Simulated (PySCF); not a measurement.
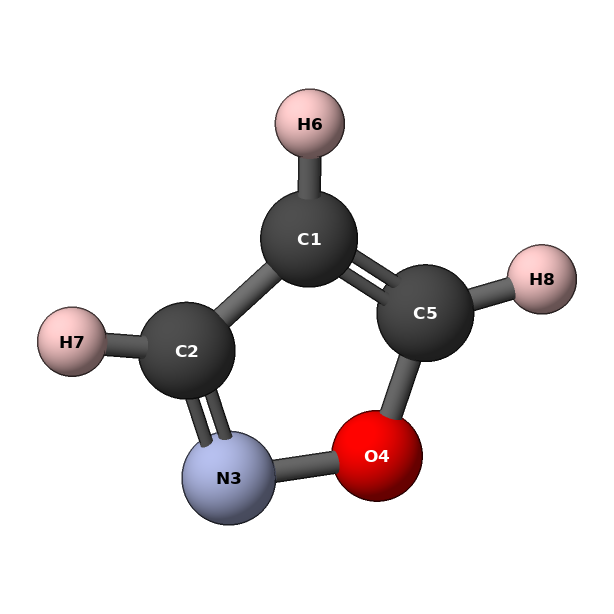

The questions are on isotropic NMR shieldings of the H atoms. The geometry was computed by an optimisation with GFN2-xTB. No frequency run is at hand to confirm it as a minimum. Method: GIAO PBE0/pcSseg-1 NMR shielding, non-relativistic, gas phase (PySCF 2.14.0).

List the isotropic NMR shieldings of the H atoms.

```json
{"atom": "H6", "σ (ppm)": "25.17"}
{"atom": "H7", "σ (ppm)": "23.34"}
{"atom": "H8", "σ (ppm)": "23.04"}
```

The PBE0/pcSseg-1 NMR shielding run behind this (8 atoms in its input) needed 5.8 s of wall time on one thread (processor not recorded).
